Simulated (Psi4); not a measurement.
# UHF/3-21G run of CH2NOSn (SMILES O=C=[N][SnH2])

What is the vertical doublet–quartet gap of CH2NOSn at UHF/3-21G? 

The calculation is run with Psi4 1.11.

1 further run of the same task is left out (set aside as unsound or not needed).

## (1) The molecule

CH2NOSn has 6 atoms, charge 0, and is taken as a doublet. SMILES: `O=C=[N][SnH2]`. Geometry: relaxed at PBE0-D4/def2-TZVP.

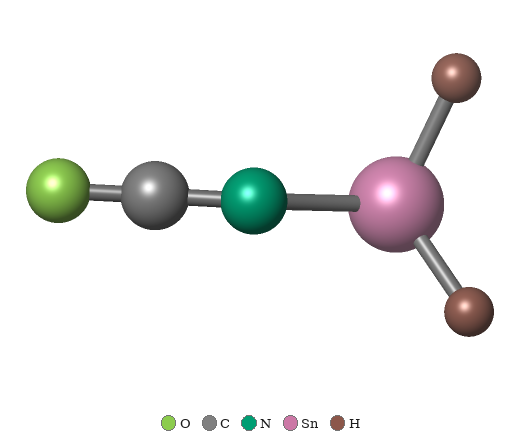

Viewed from a chosen angle; oxygen green, carbon grey, nitrogen teal, tin pink, hydrogen brown.

## (2) The energy at UHF/3-21G

File ch2nosn.xyz:

```xyz
6
CH2NOSn
O      1.570300    -2.129800     1.227400
C      1.069400    -1.201300     0.724700
N      0.608600    -0.217300     0.215700
Sn    -1.068500     0.526400    -0.649600
H     -0.474600     1.299100    -2.067100
H     -1.663100     1.659000     0.502600
```

File run_ase.py:

```python
import numpy as np
from ase.calculators.psi4 import Psi4
from ase.io import read

mol = read('ch2nosn.xyz')
calc = Psi4(atoms=mol, method='scf', basis='3-21G', memory='1600MB', num_threads=1, charge=0, multiplicity=2, label='psi4-calc', reference='uhf')
calc.psi4.set_options({'puream': True, 'e_convergence': 1e-09, 'd_convergence': 1e-08, 'scf_type': 'pk', 'maxiter': 100})
mol.calc = calc

print(f'energy: {mol.get_potential_energy():.6f} eV')
```

Run with:

```console
$ python run_ase.py
```

psi4-calc.dat:

```text
[...]
  Running in c1 symmetry.
[...]
  Nuclear repulsion =  282.966848168127683
[...]
  Multiplicity = 2
[...]
  Nalpha       = 37
  Nbeta        = 36
[...]
    Number of basis functions: 62
[...]
   @UHF iter   1: -6163.38758522717853   -3.76148e+00   1.06137e-02 DIIS/ADIIS
[...]
   @UHF iter  16: -6163.67288796634512   -5.45697e-12   9.16897e-09 DIIS
[...]
   @S^2 Observed:                7.518668476E-01
[...]
    Orbital Energies [Eh]
    ---------------------
    Alpha Occupied:
       1A   -1034.913768     2A   -156.257131     3A   -145.403455
       4A   -145.402349     5A   -145.402022     6A    -31.565487
       7A    -26.942068     8A    -26.939735     9A    -26.938811
      10A    -20.492467    11A    -19.107674    12A    -19.107155
      13A    -19.105962    14A    -19.105395    15A    -19.105245
      16A    -15.492700    17A    -11.336388    18A     -5.578902
      19A     -3.964345    20A     -3.959971    21A     -3.958903
      22A     -1.458573    23A     -1.450881    24A     -1.446620
      25A     -1.445447    26A     -1.442814    27A     -1.441532
      28A     -1.233744    29A     -0.746022    30A     -0.682423
      31A     -0.632138    32A     -0.630729    33A     -0.573091
      34A     -0.485569    35A     -0.438206    36A     -0.406144
[...]
  @UHF Final Energy: -6163.67288796634512
   => Energetics <=
    Nuclear Repulsion Energy =            282.9668481681276830
    One-Electron Energy =               -9063.9492764218375669
    Two-Electron Energy =                2617.3095402873645980
    Total Energy =                      -6163.6728879663460248
  UHF NO Occupations:
  HONO-2 :   35  A 1.9998052
  HONO-1 :   36  A 1.9994900
[...]
 Multipole Moments:
 ------------------------------------------------------------------------------------
     Multipole            Electronic (a.u.)      Nuclear  (a.u.)        Total (a.u.)
 ------------------------------------------------------------------------------------
 L = 1.  Multiply by 2.5417464519 to convert [e a0] to [Debye]
 Dipole X            :        -10.8215638            9.4406945           -1.3808693
 Dipole Y            :          6.1025210           -5.6303242            0.4721968
 Dipole Z            :         -6.5236738            5.7851497           -0.7385241
 Magnitude           :                                                    1.6356001
[...]
```

The script printed:

```text
energy: -167722.082282 eV
```

Wall time 1.8 s (1 thread of Intel Xeon 6975P-C (Granite Rapids), shared host); peak memory 0.22 GiB.

## (3) The quartet: energy and gradient at UHF/3-21G

File input.dat:

```
memory 1600 MB

molecule {
  0 4
  O      1.570300    -2.129800     1.227400
  C      1.069400    -1.201300     0.724700
  N      0.608600    -0.217300     0.215700
  Sn    -1.068500     0.526400    -0.649600
  H     -0.474600     1.299100    -2.067100
  H     -1.663100     1.659000     0.502600
  symmetry c1
  no_reorient
  no_com
}

set {
  basis         3-21G
  reference     uhf
  puream        true
  e_convergence 1e-09
  d_convergence 1e-08
  scf_type      pk
  maxiter       100
}

e_tot, wfn = gradient("scf", return_wfn=True)
oeprop(wfn, "MAYER_INDICES", "MULLIKEN_CHARGES", "WIBERG_LOWDIN_INDICES", title="SCF")
```

Run with:

```console
$ psi4 -n 1 input.dat output.dat
```

output.dat, shortened:

```text
[...]
  Running in c1 symmetry.
[...]
  Nuclear repulsion =  282.966848168127683
[...]
  Multiplicity = 4
[...]
  Nalpha       = 38
  Nbeta        = 35
[...]
    Number of basis functions: 62
[...]
   @UHF iter   1: -6163.07076430740835   -3.44465e+00   1.10608e-02 ADIIS/DIIS
[...]
   @UHF iter  31: -6163.45745468190398   -4.09273e-11   9.37298e-09 DIIS
[...]
   @S^2 Observed:                3.888120849E+00
[...]
  @UHF Final Energy: -6163.45745468190398
   => Energetics <=
    Nuclear Repulsion Energy =            282.9668481681276830
    One-Electron Energy =               -9064.0109577226503461
    Two-Electron Energy =                2617.5866548726185101
    Total Energy =                      -6163.4574546819039824
  UHF NO Occupations:
  HONO-2 :   36  A 1.0000000
  HONO-1 :   37  A 1.0000000
[...]
 Multipole Moments:
 ------------------------------------------------------------------------------------
     Multipole            Electronic (a.u.)      Nuclear  (a.u.)        Total (a.u.)
 ------------------------------------------------------------------------------------
 L = 1.  Multiply by 2.5417464519 to convert [e a0] to [Debye]
 Dipole X            :         62.3923687          -61.0829404            1.3094284
 Dipole Y            :         -8.0212526            6.6344505           -1.3868021
 Dipole Z            :         35.5903618          -34.7089777            0.8813841
 Magnitude           :                                                    2.1011094
[...]
  -Total Gradient:
     Atom            X                  Y                   Z
    ------   -----------------  -----------------  -----------------
       1       -0.004871998412     0.042162806694    -0.016611892624
       2       -0.025597328991    -0.030681843001     0.002230697157
       3       -0.066085962464     0.027617494136    -0.035305963335
       4        0.111531046439    -0.042156279332     0.056596848351
       5       -0.010004599686     0.002346693326     0.000938879634
       6       -0.004971158315     0.000711128745    -0.007848569896
[...]
  Mulliken Charges: (a.u.)
   Center  Symbol    Alpha    Beta     Spin     Total
       1     O     4.52726  3.82275  0.70451 -0.35001
       2     C     2.27359  2.77147 -0.49788  0.95494
       3     N     4.18802  3.31000  0.87801 -0.49802
[...]
```

It took 2.9 s on 1 thread of Intel Xeon 6975P-C (Granite Rapids), shared host; peak memory 0.21 GiB.

## (4) What came out

Level: UHF/3-21G.

```
                                        quantity           value
                           doublet: total energy  -6163.67289 Eh
                          doublet: dipole moment          4.16 D
     doublet: HOMO energy (highest over α and β)        -8.93 eV
      doublet: LUMO energy (lowest over α and β)        -0.30 eV
                                   doublet: ⟨S²⟩           0.752
                           quartet: total energy  -6163.45745 Eh
                          quartet: dipole moment          5.34 D
     quartet: HOMO energy (highest over α and β)        -3.57 eV
      quartet: LUMO energy (lowest over α and β)        -1.90 eV
                                   quartet: ⟨S²⟩           3.888
               quartet: largest force on an atom      6.787 eV/Å
vertical energy of the quartet above the doublet        5.862 eV
```

**Reading.** At this shape the quartet lies 5.86 eV (135 kcal/mol) above the doublet. Relativity is left out (doublet) although the molecule holds a heavy atom. ⟨S²⟩ (quartet) is 3.89 where a pure quartet has 3.75: the reference is spin-contaminated. Mulliken charges (quartet) run from -0.50 on N3 to +0.95 on C2; they depend strongly on the basis. Relativity is left out (quartet) although the molecule holds a heavy atom.
